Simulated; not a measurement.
# MgO (001) on TaN(001): work function and capacitance, part 2 of 5

Aim: how a film of MgO (001) changes the work function of TaN(001), and how thick it looks to a field.

Plane-wave DFT, PBE, built-in PAW.

So far: The starting structure; The bare metal.

## (2) The bare metal (continued)

Running mean over 2.223 and then 2.105 Å of the planar mean; the ramp of the sawtooth is left out. Electron's electrostatic potential energy less the Fermi level against z:

```csv
z (Å),electron's electrostatic potential energy less the Fermi level (eV)
4,3.61
5,3.56
6,3.20
7,0.448
8,-6.74
9,-13.0
10,-14.5
11,-13.9
12,-11.2
13,-10.3
14,-11.6
15,-11.8
16,-12.3
17,-10.2
18,-2.97
19,2.43
20,3.47
21,3.54
```

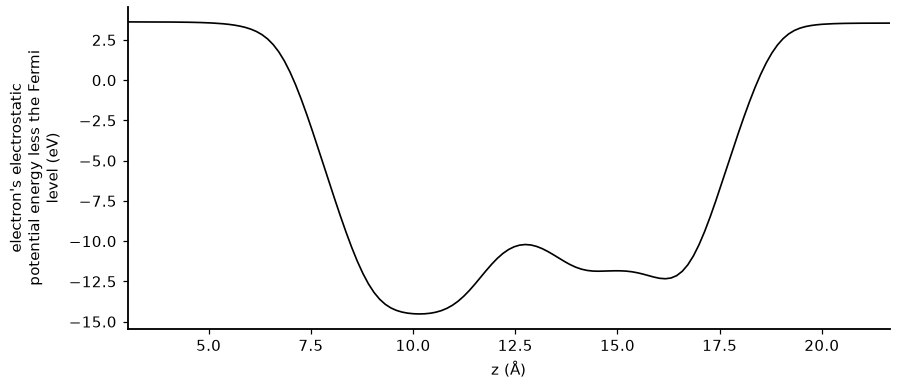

Electron's electrostatic potential energy less the Fermi level against z.

The relaxation took 14 steps and lowered the energy by 1.2 eV; the largest force on the free atoms ends at 0.0013 eV/Å.

The work function of the upper face is 3.55 eV.

## (3) Film on the metal, relaxed, 10 atoms, units 1

System of this step: 1 unit of MgO (001) on TaN(001). The cell holds 10 atoms: 4 Ta, 4 N, 1 Mg and 1 O. Cell: a = 2.977 Å, b = 2.977 Å, c = 27.148 Å, α = 90.0°, β = 90.0°, γ = 90.0°. Regions: metal, 8 atoms (4 Ta and 4 N); film, 2 atoms (1 Mg and 1 O). Vacuum lies along c.

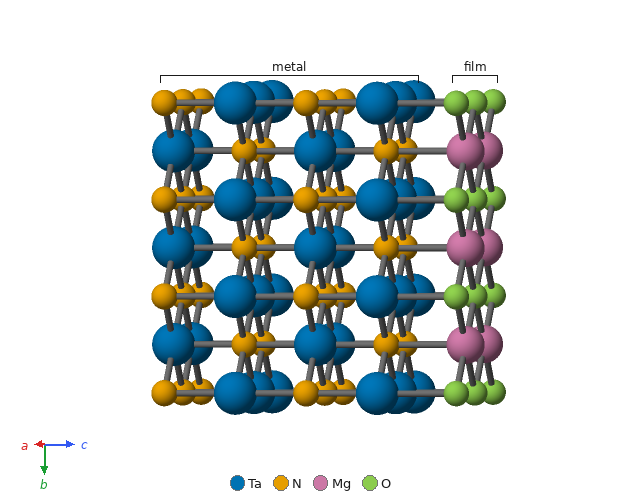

The cell of this step (tantalum blue, nitrogen orange, magnesium pink, oxygen green). 2×3×1 cells are drawn. Some periodic images of atoms are drawn too.

The structure is relaxed first, because levels and dipoles at a surface follow the positions of the outer atoms.

input.yaml

```yaml
crystal:
  lattice:
    - [2.97691955, 0.0, 0.0]
    - [0.0, 2.97691955, 0.0]
    - [0.0, 0.0, 27.1483265459]
  atoms:
    - { symbol: Ta, position: [0.5, 0.5, 0.3315121462] }
    - { symbol: "N", position: [0.0, 0.0, 0.3315121462] }
    - { symbol: Ta, position: [0.0, 0.0, 0.413411934] }
    - { symbol: "N", position: [0.5, 0.5, 0.413411934] }
    - { symbol: Ta, position: [0.5, 0.5, 0.4953117217] }
    - { symbol: "N", position: [0.0, 0.0, 0.4953117217] }
    - { symbol: Ta, position: [0.0, 0.0, 0.5772115095] }
    - { symbol: "N", position: [0.5, 0.5, 0.5772115095] }
    - { symbol: Mg, position: [0.5, 0.5, 0.6684878538] }
    - { symbol: O, position: [0.0, 0.0, 0.6684878538] }
kpoints:
  mp_grid: { grid: [12, 12, 1] }
hamiltonian:
  xc: pbe
scf:
  occupations: { method: fermi_dirac, width: 0.1 }
  convergence: { dr2_threshold: 1.0e-09 }
efield:
  axis: 3
  dipole_correction: true
  ramp_position: 0.97
  ramp_width: 0.06
relax:
  f_tol: 0.01
  max_steps: 90
  constraints: [{ sites: [0, 1, 2, 3] }]
output:
  write_potential: true
  write_density: true
  volumetric_format: npy
```

Started as:

```bash
> dft run input.yaml --threads 8 --pin off --max-ram 12288MiB --backend cpu --events-out ev --progress --plain --runs-dir out
```

Numbers of over 12 decimals in the logs are rounded to 6 here.

The log of the run:

```text
[...]
Crystal: 10 atoms, lattice volume = 240.590 Å³
Basis set: ecut = 420 eV, 4559 PW (Γ), exchange–correlation on 40×40×384 points (8 copies of the dense FFT grid, shifted against one another)
Bands: 54, of which v1, the nominal top of the filled ones, is band 44 counted from 1 (43 counted from 0)
Symmetry: 8 space group operations
[...]
k-points: 28 of 144
[...]
SCF iter   1: F=—  HF=-43763.497645 eV  |F-HF|=—  |Δ(HF+E_count)|=         —  Δρ=6.44e-3  dr2=2.19e0  ethr=1.77e-3  p=0.089 e·Å  D=6.68e-2 V/Å  ΔV_dip=-1.81 eV  dr2_dipole=1.18e0  V_vac-E_F(+/−)=1.87/3.69 eV  ⟨swp⟩=8.6  Hψ=7638  notcnv=0
[...]
SCF iter  11: F=-43763.442026 eV  HF=-43763.442026 eV  |F-HF|=9.46e-11  |Δ(HF+E_count)|=  4.58e-10  Δρ=1.18e-7  dr2=6.19e-11  ethr=1.14e-12  p=0.073 e·Å  D=5.51e-2 V/Å  ΔV_dip=-1.50 eV  dr2_dipole=1.59e-11  V_vac-E_F(+/−)=2.39/3.89 eV  ⟨swp⟩=9.8  Hψ=9647  notcnv=0
SCF 1 converged in 11 iterations: F = -43763.442026 eV  dr2 = 6.19e-11
[...]
relax step   1: F+E_penalty+E_count = -43763.44202633 eV  Δ(F+E_penalty+E_count) = +0.000e0 eV  max|allowed force component| = 1.984e0 eV/Å  Δτ_max = 0.0000 Å  (11 SCF iters, accepted)
[...]
SCF iter  11: F=-43763.920334 eV  HF=-43763.920334 eV  |F-HF|=1.02e-10  |Δ(HF+E_count)|=   1.08e-9  Δρ=2.53e-7  dr2=5.01e-10  ethr=1.14e-12  p=0.071 e·Å  D=5.35e-2 V/Å  ΔV_dip=-1.45 eV  dr2_dipole=1.03e-10  V_vac-E_F(+/−)=2.44/3.89 eV  ⟨swp⟩=10.8  Hψ=10298  notcnv=0
SCF 2 converged in 11 iterations: F = -43763.920334 eV  dr2 = 5.01e-10
relax step   2: F+E_penalty+E_count = -43763.92033372 eV  Δ(F+E_penalty+E_count) = -4.783e-1 eV  max|allowed force component| = 9.912e-1 eV/Å  Δτ_max = 0.1758 Å  (11 SCF iters, accepted)
SCF iter   1: F=—  HF=-43764.203393 eV  |F-HF|=—  |Δ(HF+E_count)|=         —  Δρ=1.35e-2  dr2=3.10e0  ethr=3.10e-3  p=0.071 e·Å  D=5.35e-2 V/Å  ΔV_dip=-1.45 eV  dr2_dipole=8.14e-1  V_vac-E_F(+/−)=2.53/3.98 eV  ⟨swp⟩=7.2  Hψ=4570  notcnv=0  defer=2
[...]
SCF iter  12: F=-43764.011512 eV  HF=-43764.011512 eV  |F-HF|=1.02e-10  |Δ(HF+E_count)|=   1.80e-9  Δρ=1.80e-7  dr2=2.32e-10  ethr=1.14e-12  p=0.076 e·Å  D=5.75e-2 V/Å  ΔV_dip=-1.56 eV  dr2_dipole=1.35e-12  V_vac-E_F(+/−)=2.29/3.85 eV  ⟨swp⟩=11.0  Hψ=10690  notcnv=0
SCF 3 converged in 12 iterations: F = -43764.011512 eV  dr2 = 2.32e-10
relax step   3: F+E_penalty+E_count = -43764.01151205 eV  Δ(F+E_penalty+E_count) = -9.118e-2 eV  max|allowed force component| = 1.658e0 eV/Å  Δτ_max = 0.1996 Å  (12 SCF iters, accepted)
[... from here on, the SCF cycles and remarks between the steps are left out ...]
relax step   4: F+E_penalty+E_count = -43764.10993779 eV  Δ(F+E_penalty+E_count) = -9.843e-2 eV  max|allowed force component| = 5.698e-1 eV/Å  Δτ_max = 0.1289 Å  (11 SCF iters, accepted)
relax step   5: F+E_penalty+E_count = -43764.16244781 eV  Δ(F+E_penalty+E_count) = -5.251e-2 eV  max|allowed force component| = 3.853e-1 eV/Å  Δτ_max = 0.1314 Å  (11 SCF iters, accepted)
relax step   6: F+E_penalty+E_count = -43764.23602197 eV  Δ(F+E_penalty+E_count) = -7.357e-2 eV  max|allowed force component| = 7.609e-1 eV/Å  Δτ_max = 0.1924 Å  (11 SCF iters, accepted)
relax step   7: F+E_penalty+E_count = -43764.36296371 eV  Δ(F+E_penalty+E_count) = -1.269e-1 eV  max|allowed force component| = 1.275e0 eV/Å  Δτ_max = 0.1918 Å  (12 SCF iters, accepted)
relax step   8: F+E_penalty+E_count = -43764.47103418 eV  Δ(F+E_penalty+E_count) = -1.081e-1 eV  max|allowed force component| = 6.940e-1 eV/Å  Δτ_max = 0.1934 Å  (12 SCF iters, accepted)
relax step   9: F+E_penalty+E_count = -43764.49824088 eV  Δ(F+E_penalty+E_count) = -2.721e-2 eV  max|allowed force component| = 3.065e-1 eV/Å  Δτ_max = 0.0629 Å  (11 SCF iters, accepted)
relax step  10: F+E_penalty+E_count = -43764.51231765 eV  Δ(F+E_penalty+E_count) = -1.408e-2 eV  max|allowed force component| = 1.325e-1 eV/Å  Δτ_max = 0.0720 Å  (11 SCF iters, accepted)
relax step  11: F+E_penalty+E_count = -43764.51625965 eV  Δ(F+E_penalty+E_count) = -3.942e-3 eV  max|allowed force component| = 1.233e-1 eV/Å  Δτ_max = 0.0593 Å  (10 SCF iters, accepted)
relax step  12: F+E_penalty+E_count = -43764.51809644 eV  Δ(F+E_penalty+E_count) = -1.837e-3 eV  max|allowed force component| = 8.823e-2 eV/Å  Δτ_max = 0.0241 Å  (9 SCF iters, accepted)
relax step  13: F+E_penalty+E_count = -43764.52030147 eV  Δ(F+E_penalty+E_count) = -2.205e-3 eV  max|allowed force component| = 3.522e-2 eV/Å  Δτ_max = 0.0695 Å  (10 SCF iters, accepted)
relax step  14: F+E_penalty+E_count = -43764.52050452 eV  Δ(F+E_penalty+E_count) = -2.030e-4 eV  max|allowed force component| = 1.992e-2 eV/Å  Δτ_max = 0.0114 Å  (9 SCF iters, accepted)
relax step  15: F+E_penalty+E_count = -43764.52047381 eV  Δ(F+E_penalty+E_count) = +3.071e-5 eV  max|allowed force component| = 4.156e-2 eV/Å  Δτ_max = 0.0054 Å  (7 SCF iters, rejected (line search))
SCF iter   1: F=—  HF=-43764.520857 eV  |F-HF|=—  |Δ(HF+E_count)|=         —  Δρ=1.87e-4  dr2=5.52e-4  ethr=5.97e-6  p=0.082 e·Å  D=6.16e-2 V/Å  ΔV_dip=-1.67 eV  dr2_dipole=2.47e-4  V_vac-E_F(+/−)=1.92/3.60 eV  ⟨swp⟩=2.0  Hψ=2320  notcnv=0  defer=1
[...]
SCF iter   7: F=-43764.520537 eV  HF=-43764.520537 eV  |F-HF|=4.58e-10  |Δ(HF+E_count)|=   2.00e-9  Δρ=2.63e-7  dr2=4.11e-10  ethr=1.14e-12  p=0.082 e·Å  D=6.18e-2 V/Å  ΔV_dip=-1.68 eV  dr2_dipole=2.15e-10  V_vac-E_F(+/−)=1.92/3.60 eV  ⟨swp⟩=10.2  Hψ=10472  notcnv=0
SCF 16 converged in 7 iterations: F = -43764.520537 eV  dr2 = 4.11e-10
relax step  16: F+E_penalty+E_count = -43764.52053750 eV  Δ(F+E_penalty+E_count) = -3.298e-5 eV  max|allowed force component| = 3.385e-3 eV/Å  Δτ_max = 0.0027 Å  (7 SCF iters, accepted)
NSCF: frozen V_eff on 28 k-points
[...]
SCF converged after 7 iterations
Free energy (F): -43764.520537 eV
[...]
Internal energy: -43764.397126 eV  (E = F + TS)
E sigma→0 (E₀):  -43764.458832 eV
Entropy (-TS):   -0.123411 eV (-12.341 meV/atom)
Fermi energy:    6.894679 eV
Dipole field:    D = 0.061805 V/Å  (p = 0.082175 e·Å, saw-weighted, corrected)
Work function:   Φ+ = 1.9181 eV   Φ− = 3.5960 eV
[...]
--- Forces (eV/Å), atoms counted from 1 ---
  atom   1  Ta     0.00000000     0.00000000     2.07377851
  atom   2  N     -0.00000000     0.00000000    -2.05060331
  atom   3  Ta     0.00000000     0.00000000    -0.37229125
  atom   4  N      0.00000000     0.00000000     0.34652298
  atom   5  Ta     0.00000000     0.00000000     0.00020561
  atom   6  N      0.00000000     0.00000000     0.00333648
  atom   7  Ta     0.00000000     0.00000000    -0.00338547
  atom   8  N      0.00000000     0.00000000     0.00305977
  atom   9  Mg     0.00000000     0.00000000    -0.00066002
  atom  10  O      0.00000000     0.00000000     0.00002829
  max |Σ_I F_I| component: 8.43e-6 eV/Å
--- Band table (eV; the first three rows and the last of 28) ---
  k-point 0: bands = [... 40 lower, 3.6453, 3.6591, 3.6591, 4.0818, 5.0914, 6.7501, 7.1491, 7.1491, ... 6 higher]
  k-point 1: bands = [... 40 lower, 3.4321, 3.7237, 4.3620, 4.6176, 5.2577, 6.7174, 7.1407, 7.1703, ... 6 higher]
  k-point 2: bands = [... 40 lower, 4.2060, 4.3582, 5.2324, 5.3959, 5.7422, 6.6692, 7.0310, 7.0897, ... 6 higher]
  k-point 27: bands = [... 40 lower, 3.9788, 3.9788, 4.3988, 4.3988, 8.0159, 8.0159, 8.1789, 8.1904, ... 6 higher]
--- Relaxed structure (16 steps of the walk, 15 accepted, 0 SCFs on fresh bases) ---
  F+E_penalty+E_count = -43764.52053750 eV   max|allowed force component| = 3.385e-3 eV/Å
  atoms:
    - { symbol: Ta, position: [0.5, 0.5, 0.3315121462] }
    - { symbol: N, position: [0.0, 0.0, 0.3315121462] }
    - { symbol: Ta, position: [0.0, 0.0, 0.413412] }
    - { symbol: N, position: [0.5, 0.5, 0.413412] }
    - { symbol: Ta, position: [0.5, 0.5, 0.522987] }
    - { symbol: N, position: [0, 0.0, 0.494139] }
    - { symbol: Ta, position: [0, 0.0, 0.606034] }
    - { symbol: N, position: [0.5, 0.5, 0.619693] }
    - { symbol: Mg, position: [0.5, 0.5, 0.699066] }
    - { symbol: O, position: [0, 0.0, 0.699034] }
```

Elapsed: 77 s, on 8 threads of Arm Neoverse V2, shared host; peak memory 1 GiB.

The steps of the relaxation:

```csv
step,energy less that of the first step (eV),largest force component (eV/Å)
1,0.0000,1.9841
2,-0.4783,0.9912
3,-0.5695,1.6584
4,-0.6679,0.5698
5,-0.7204,0.3853
6,-0.7940,0.7609
7,-0.9209,1.2751
8,-1.0290,0.6940
9,-1.0562,0.3065
10,-1.0703,0.1325
11,-1.0742,0.1233
12,-1.0761,0.0882
13,-1.0783,0.0352
14,-1.0785,0.0199
15,-1.0784,0.0416
16,-1.0785,0.0034
```

Relaxation step 15 was tried and not accepted.

Forces are held to the 8 operations that the run works with; a distortion that breaks them can't arise in this run.

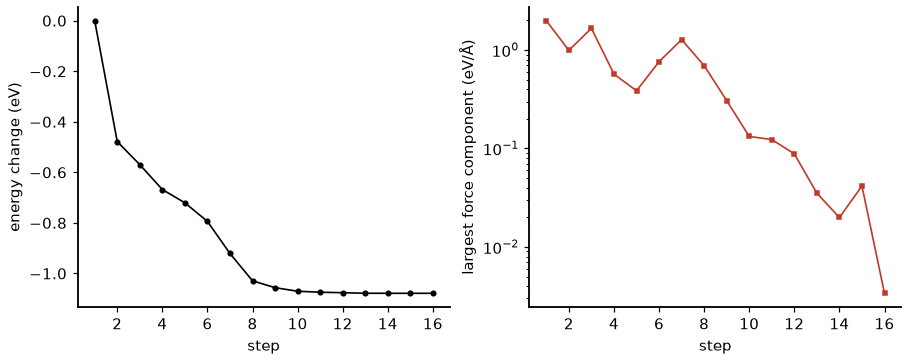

Energy and largest force along the relaxation.

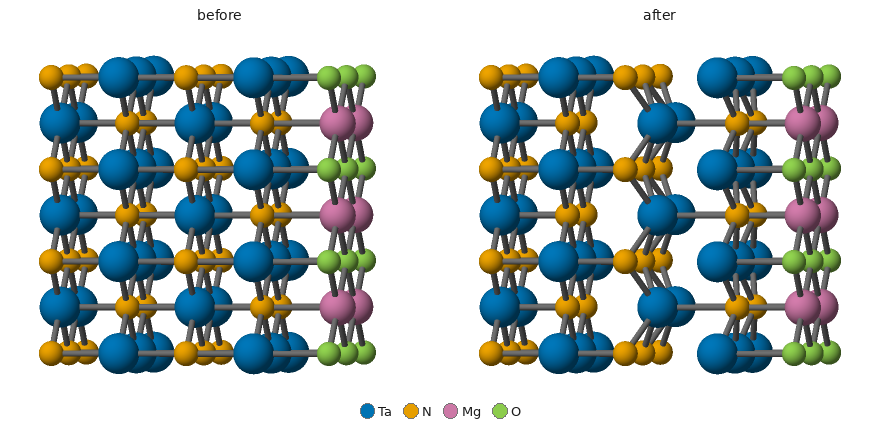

The structure before and after the relaxation, drawn at the same scale.

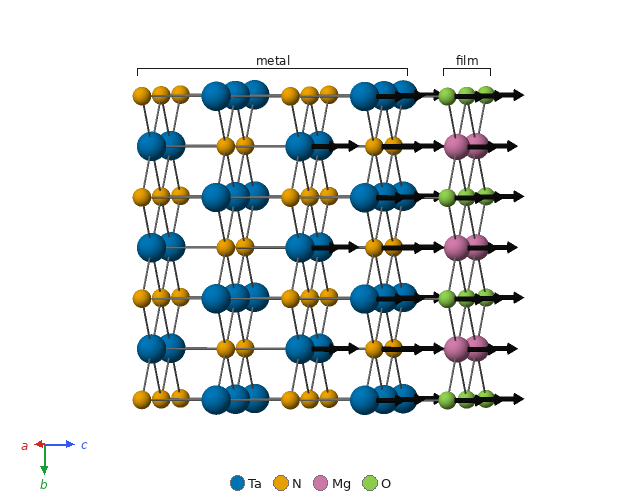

Displacements in the relaxation, exaggerated; the longest in the cell stands for 1.15 Å. 2×3×1 cells are drawn. Some periodic images of atoms are drawn too.

The atoms that moved most (Å):

```csv
atom,dx,dy,dz,length
N8,0.000,0.000,1.153,1.153
Mg9,0.000,0.000,0.830,0.830
O10,0.000,0.000,0.829,0.829
Ta7,0.000,0.000,0.782,0.782
Ta5,0.000,0.000,0.751,0.751
N6,0.000,0.000,-0.032,0.032
```

The relaxed structure:

```xyz
10
Lattice="2.9769 0.0000 0.0000 0.0000 2.9769 0.0000 0.0000 0.0000 27.1483" Properties=species:S:1:pos:R:3
Ta    1.4885    1.4885    9.0000
N     0.0000    0.0000    9.0000
Ta    0.0000    0.0000   11.2234
N     1.4885    1.4885   11.2234
Ta    1.4885    1.4885   14.1982
N     0.0000    0.0000   13.4150
Ta    0.0000    0.0000   16.4528
N     1.4885    1.4885   16.8236
Mg    1.4885    1.4885   18.9785
O     0.0000    0.0000   18.9776
```

Numbers from this step:

```
energy at zero smearing        : -43764.4588 eV
work function, upper face      : 1.918 eV
work function, lower face      : 3.596 eV
dipole along the normal        : 0.08217 e·Å
step between the vacuum levels : -1.678 eV
```

Running mean over 2.223 and then 2.105 Å of the planar mean; the ramp of the sawtooth is left out. The electron's electrostatic potential energy less the Fermi level by z:

```csv
z (Å),electron's electrostatic potential energy less the Fermi level (eV)
4,3.59
5,3.54
6,3.17
7,0.421
8,-6.75
9,-13.0
10,-14.5
11,-13.9
12,-11.2
13,-10.3
14,-11.7
15,-12.0
16,-12.6
17,-12.0
18,-9.35
19,-7.40
20,-3.65
21,0.462
22,1.77
23,1.90
24,1.91
```

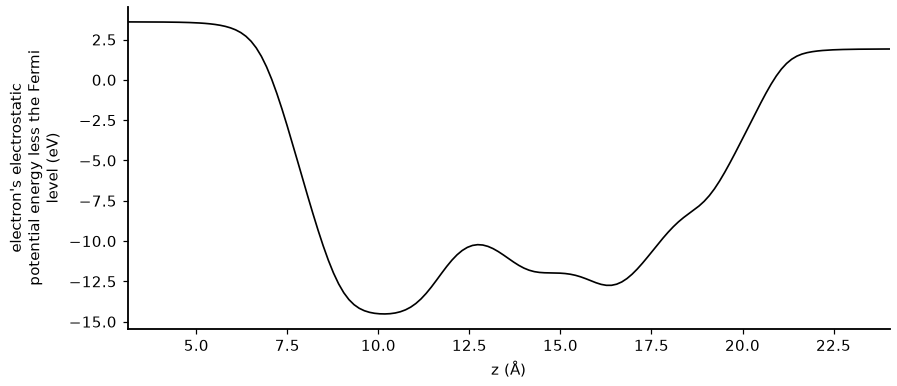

Electron's electrostatic potential energy less the Fermi level, plotted against z.

The relaxation took 16 steps and lowered the energy by 1.1 eV; the largest force on the free atoms ends at 0.0034 eV/Å.

The work function is now 1.92 eV, -1.63 eV from the bare metal.

## (4) Atoms held, 10 atoms, units 1, field 0.1 V/Å

A sawtooth potential applies the field, turning back in the middle of the vacuum. With the dipole correction the typed value is the field outside the slab. The induced dipole is small, so the SCF threshold is tight.

input.yaml

```yaml
crystal:
  lattice:
    - [2.97691955, 0.0, 0.0]
    - [0.0, 2.97691955, 0.0]
    - [0.0, 0.0, 27.1483265459]
  atoms:
    - { symbol: Ta, position: [0.5, 0.5, 0.3315121462] }
    - { symbol: "N", position: [0.0, 0.0, 0.3315121462] }
    - { symbol: Ta, position: [0.0, 0.0, 0.413411934] }
    - { symbol: "N", position: [0.5, 0.5, 0.413411934] }
    - { symbol: Ta, position: [0.5, 0.5, 0.5229874823] }
    - { symbol: "N", position: [0.0, 0.0, 0.4941386621] }
    - { symbol: Ta, position: [0.0, 0.0, 0.6060342005] }
    - { symbol: "N", position: [0.5, 0.5, 0.6196933532] }
    - { symbol: Mg, position: [0.5, 0.5, 0.6990663868] }
    - { symbol: O, position: [0.0, 0.0, 0.6990344115] }
kpoints:
  mp_grid: { grid: [12, 12, 1] }
hamiltonian:
  xc: pbe
scf:
  occupations: { method: fermi_dirac, width: 0.1 }
  convergence: { dr2_threshold: 1.0e-10 }
efield:
  axis: 3
  dipole_correction: true
  ramp_position: 0.97
  ramp_width: 0.06
  amplitude: 0.1
output:
  write_potential: true
  write_density: true
  volumetric_format: npy
```

The log of the run:

```text
[...]
Crystal: 10 atoms, lattice volume = 240.590 Å³
Basis set: ecut = 420 eV, 4559 PW (Γ)
Bands: 54, of which v1, the nominal top of the filled ones, is band 44 counted from 1 (43 counted from 0)
Symmetry: 8 space group operations
[...]
k-points: 28 of 144
[...]
SCF iter   1: F=—  HF=-43775.456897 eV  |F-HF|=—  |Δ(HF+E_count)|=         —  Δρ=1.14e-1  dr2=4.41e1  ethr=3.10e-3  p=0.065 e·Å  D=4.85e-2 V/Å  ΔV_dip=-1.32 eV  dr2_dipole=1.11e0  V_vac-E_F(+/−)=6.82/5.65 eV  ⟨swp⟩=8.6  Hψ=7264  notcnv=0
[...]
SCF iter  18: F=-43764.532326 eV  HF=-43764.532326 eV  |F-HF|=1.60e-10  |Δ(HF+E_count)|=  9.46e-11  Δρ=4.72e-8  dr2=7.11e-12  ethr=1.00e-12  p=0.152 e·Å  D=1.15e-1 V/Å  ΔV_dip=-3.11 eV  dr2_dipole=7.85e-13  V_vac-E_F(+/−)=2.41/3.03 eV  ⟨swp⟩=16.2  Hψ=6605  notcnv=0
the search or the solves at the SCF's close seem to have found levels that the self-consistency loop had missed (the run counts 1). By its estimate they hold 1.76e-12 electrons. The energies and the density leave them out; if the run goes on with those levels, later outputs use occupations computed again with them
SCF 1 converged in 18 iterations: F = -43764.532326 eV  dr2 = 7.11e-12
[...]
SCF converged after 18 iterations
Free energy (F): -43764.532326 eV
[...]
Internal energy: -43764.409619 eV  (E = F + TS)
E sigma→0 (E₀):  -43764.470973 eV
Entropy (-TS):   -0.122707 eV (-12.271 meV/atom)
Fermi energy:    6.892067 eV
Dipole field:    D = 0.114529 V/Å  (p = 0.152275 e·Å, saw-weighted, corrected)
Work function:   not extracted (applied field tilts the vacuum); planar V_es + V_field profile in the machine report
[...]
--- Band table (eV; the first three rows and the last of 28) ---
  k-point 0: bands = [... 40 lower, 3.6441, 3.6600, 3.6600, 4.0805, 5.0981, 6.7409, 7.1485, 7.1485, ... 6 higher]
  k-point 1: bands = [... 40 lower, 3.4353, 3.7238, 4.3610, 4.6167, 5.2638, 6.7056, 7.1402, 7.1811, ... 6 higher]
  k-point 2: bands = [... 40 lower, 4.2049, 4.3569, 5.2338, 5.3957, 5.7444, 6.6582, 7.0299, 7.0946, ... 6 higher]
  k-point 27: bands = [... 40 lower, 3.9779, 3.9779, 4.3982, 4.3982, 8.0151, 8.0151, 8.1795, 8.1894, ... 6 higher]
```

Elapsed: 12 s, on 8 threads; peak memory 1.1 GiB; 89 s of CPU time.

The column dr2 measures how far the density is from self-consistency, as an energy; F and HF (Harris–Foulkes) agree once it is small.

Numbers from this step:

```
energy at zero smearing : -43764.4710 eV
dipole along the normal : 0.1523 e·Å
```

The dipole is 0.152 e·Å.

(Continued in part 3 of 5.)

[Logs are printed without paths, hosts, clocks, repeated set-up lines and the standing remarks that a program may print on its own settings, such as how far it seeks lower states.]

[Hosts, paths, dates, database ids (printed as entryN), source tags and the programs' standing remarks are cut or masked in the printed files.]

[Maps of the electrostatic potential energy from the program leave out the sawtooth potential of an applied field or a dipole correction, so their vacuum need not be flat; planar profiles and work functions include it.]
